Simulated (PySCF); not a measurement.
# CH₉B₂GeN: excited-state calculation

System: CH₉B₂GeN.
Method: TDDFT CAM-B3LYP/def2-SVPD, vertical, gas phase, core orbitals frozen in the response (PySCF 2.14.0).

The geometry comes from this level: GFN2-xTB. It belongs to a series of runs on one base structure; here: H on Ge replaced by BH2.

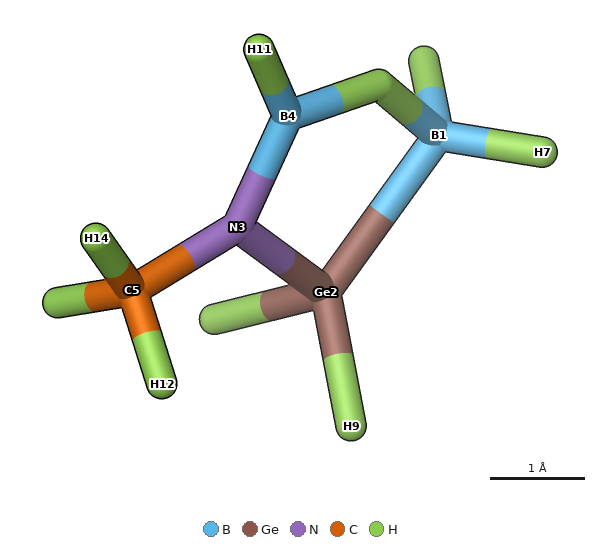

The structure as given in the input (stick view, seen at a tilt; atoms are numbered from 1 in the order of the input). Sticks mark near contacts. Bond lengths as drawn: B–Ge 2.06 Å, B–H 1.17 to 1.38 Å, B–N 1.36 Å, C–H 1.09 Å, C–N 1.44 Å, Ge–H 1.54 Å and Ge–N 1.92 Å.

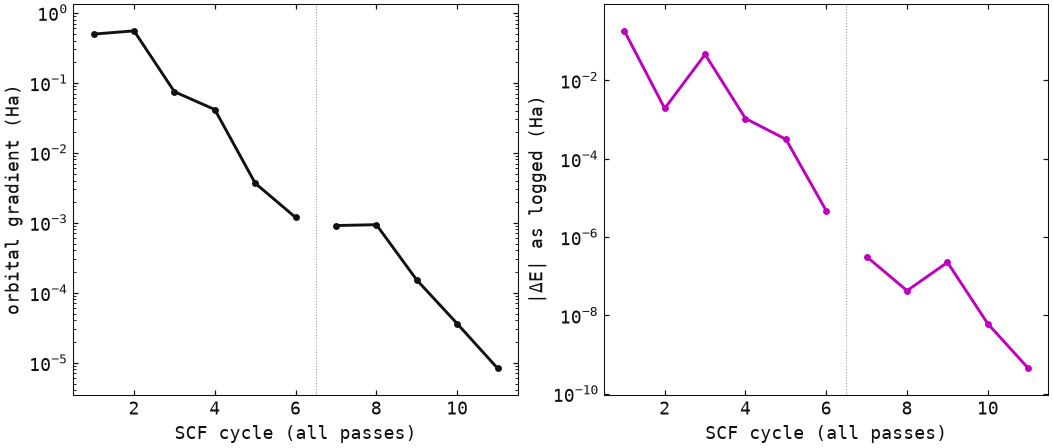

Convergence of the self-consistent field: orbital gradient and size of the energy change against the SCF cycle. The dotted line marks the change from a coarse to the final integration grid. The first 6 cycles use a coarse grid, the final grid takes over at cycle 7, and the field converges after 11 cycles in all.

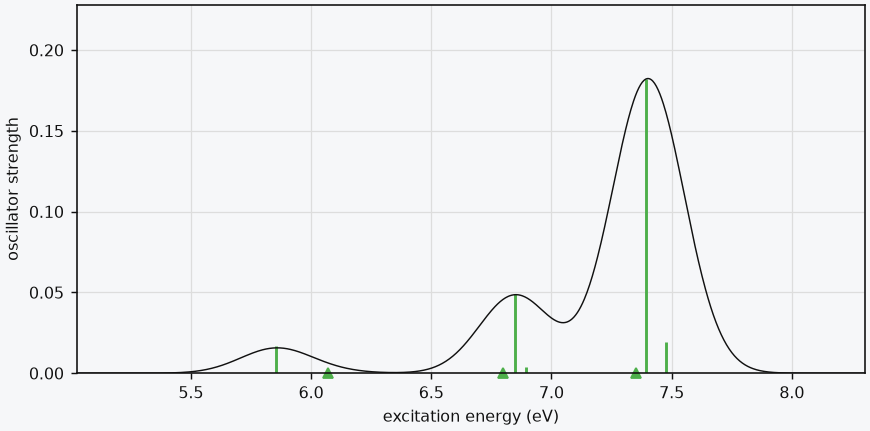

Computed excitations as sticks (degenerate states added up, dark ones marked on the axis), with a Gaussian envelope of 0.35 eV full width at half maximum, scaled to the tallest. Of the 8 states the lowest lies at 5.85 eV (f = 0.017); the strongest line is at 7.40 eV, or 168 nm (f = 0.182).

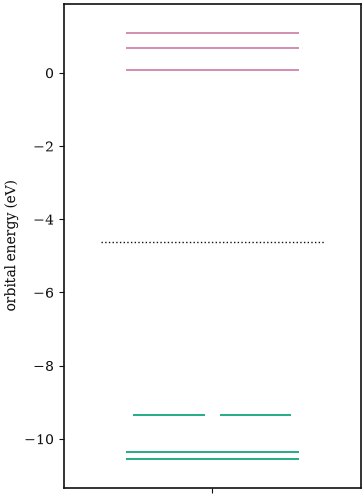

Orbital energies near the frontier; the dotted line parts filled from empty levels, and levels within 0.02 eV of each other stand side by side. Highest filled −9.34 eV, lowest empty 0.08 eV, 9.42 eV apart.

The input and output of the run follow.

## Input file
```
{"job": {"kind": "uv", "xc": "CAM-B3LYP", "basis": "def2-SVPD", "nstates": 8, "ntriplets": 3}, "charge": 0, "multiplicity": 1}
B      1.867791     1.124510    -0.144398
Ge     1.143080    -0.787492    -0.402294
N     -0.584482    -0.118373     0.093231
B     -0.514037     1.208152     0.361928
C     -1.758984    -0.953778     0.155762
H      2.156553     1.699711    -1.127979
H      2.558145     1.293602     0.791877
H      0.779040    -1.519014    -1.702295
H      1.232327    -2.001236     0.534893
H      0.648189     1.657850     0.222797
H     -1.355312     1.947893     0.689728
H     -1.590793    -1.767614     0.865185
H     -1.944964    -1.399777    -0.824257
H     -2.637231    -0.384907     0.463657
```

The first line tells a small driver script what to run in PySCF; the rest is the geometry in Å.

Launched with:
```bash
OMP_NUM_THREADS=1 python <driver script> task.json out
```

## What the program printed
```
coarse grid: 50328 points
cycle   1  E = -2224.5859328499  dE = -1.832e-01  |g| = 4.949e-01  |ddm| = 6.065e+00
cycle   2  E = -2224.5840131831  dE =  1.920e-03  |g| = 5.503e-01  |ddm| = 1.193e+00
cycle   3  E = -2224.6300991026  dE = -4.609e-02  |g| = 7.427e-02  |ddm| = 5.956e-01
cycle   4  E = -2224.6311604824  dE = -1.061e-03  |g| = 4.134e-02  |ddm| = 1.483e-01
cycle   5  E = -2224.6314743711  dE = -3.139e-04  |g| = 3.662e-03  |ddm| = 5.875e-02
cycle   6  E = -2224.6314790582  dE = -4.687e-06  |g| = 1.187e-03  |ddm| = 1.392e-02
final grid: 106008 points
cycle   7  E = -2224.6314804764  dE = -3.162e-07  |g| = 9.091e-04  |ddm| = 1.092e-02
cycle   8  E = -2224.6314805192  dE = -4.273e-08  |g| = 9.350e-04  |ddm| = 3.616e-03
cycle   9  E = -2224.6314807453  dE = -2.261e-07  |g| = 1.516e-04  |ddm| = 1.758e-03
cycle  10  E = -2224.6314807514  dE = -6.122e-09  |g| = 3.607e-05  |ddm| = 2.731e-04
cycle  11  E = -2224.6314807518  dE = -4.484e-10  |g| = 8.307e-06  |ddm| = 1.034e-04
converged SCF energy = -2224.6314807518

Static polarisability (au): isotropic 81.237, principal 64.848 85.856 93.006

Singlet excitations
state   eV       nm        f      main configurations
  1   5.8539    211.8   0.01680   H->L 0.57, H-1->L 0.35
  2   6.0687    204.3   0.00114   H-1->L 0.59, H->L 0.36
  3   6.7982    182.4   0.00048   H->L+1 0.60, H-1->L+1 0.30
  4   6.8469    181.1   0.04873   H-1->L+1 0.40, H-3->L 0.27, H->L+1 0.17
  5   6.8927    179.9   0.00404   H-2->L 0.86
  6   7.3524    168.6   0.00065   H-3->L+1 0.86
  7   7.3952    167.7   0.18236   H-3->L 0.33, H-1->L+1 0.19, H->L+1 0.13
  8   7.4754    165.9   0.01924   H-1->L+2 0.47, H->L+2 0.33

Triplet excitations (Tamm-Dancoff, eV): 5.1028 5.1214 5.8320
```

## Summary

```csv
quantity,value
outcome,converged
total energy,−2224.631481 hartree
HOMO,−9.34 eV
LUMO,0.08 eV
dipole moment,1.83 D
mean polarisability,81.24 a.u.
lowest singlet excitation,5.85 eV
hardware,"1 CPU thread, shared host"
wall time,46 s
peak memory,0.86 GiB
```

Spin–orbit coupling is left out, which matters for the heavy atoms.

Hardware used: one thread of Intel Xeon at 2.7 GHz. The machine was shared with other jobs.
